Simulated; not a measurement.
# Layer-resolved density of states of 1T-HfS₂ monolayer

The density of states of 1T-HfS₂ monolayer, projected onto the atoms of each layer (PBE-D3(BJ), 48 × 48 k-points in the plane). Symbols along the top name the layers, the dashed line is the valence edge. The brightest or darkest 1 % of values share one colour.

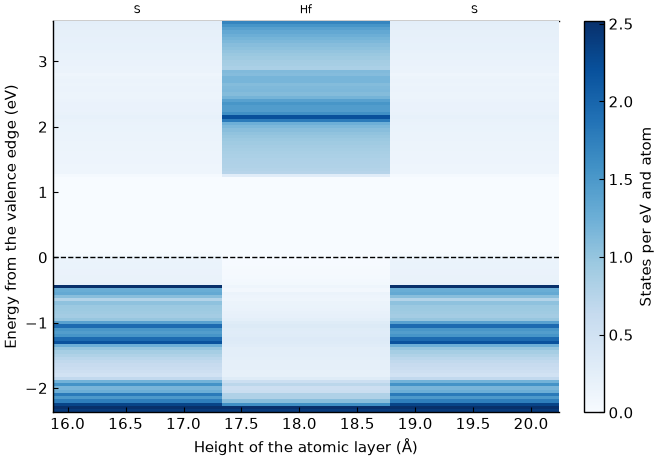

On this mesh of k-points the gap is 1.21 eV, and no layer has states in it. In the top 1 eV of the valence band the S layers at 16.6 and 19.5 Å have the most states per atom (0.75 per eV), in the lowest 1 eV of the conduction band the Hf layer at 18.1 Å (0.99). Spin–orbit coupling is left out.

Unless a measurement is named, the values are calculated.

Cost of the run (SCF, bands and DOS, PBE-D3(BJ), HfS2, 3 atoms, k-mesh 48×48×1, cutoff 420 eV): 66 s of wall time on 4 threads of Arm Neoverse V2, shared host.
